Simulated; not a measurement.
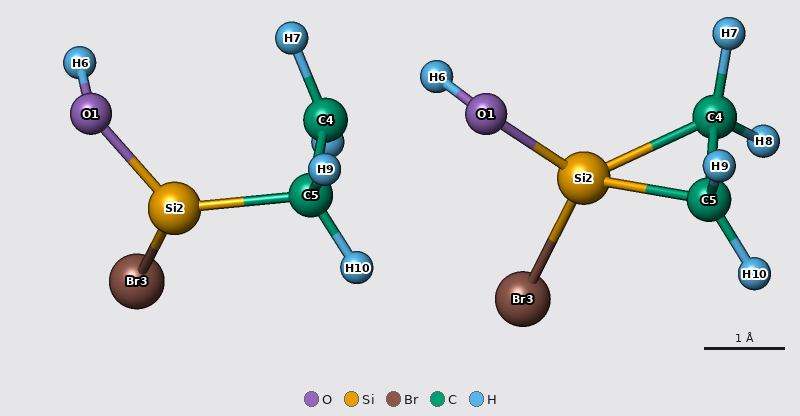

Two geometries of C2H5BrOSi (coarse preliminary run), drawn at one scale. One is the start of a relaxation, the other its converged end. The picture is a ball-and-stick view, seen at a tilt.

Computed with RKS PBE-D4/def2-SVP. (force threshold 0.03 eV/Å; at most 200 steps)

Question: Which one is relaxed?

Answer: The right one is the relaxed one. The start comes from a force field. The atom that moves furthest after the best rigid fit is H6 (0.62 Å). Largest moves by element: H 0.62 Å, Si 0.60 Å, Br 0.29 Å, C 0.19 Å, O 0.13 Å. Some distances before and after: Si2–C4 2.292 → 1.847 Å, C4–C5 1.405 → 1.595 Å, Si2–C5 1.768 → 1.835 Å, O1–Si2 1.608 → 1.671 Å. New bonds form: Si2–C4 (2.29 → 1.85 Å). Among the angles between lasting bonds that change: Si2–C5–C4 91.8° → 64.7°, H9–C5–H10 104.2° → 112.2°, Si2–C5–H9 112.7° → 119.4°. Over 13 accepted moves (14 points after the start) the energy falls by 38.1 kcal/mol. Largest force component: 3.7 eV/Å at the start, 0.014 eV/Å at the end. The line search rejected the trial step at point 9 of the run, counted from 0. Cost: 18 s on 4 threads of Arm Neoverse V2 (shared host).
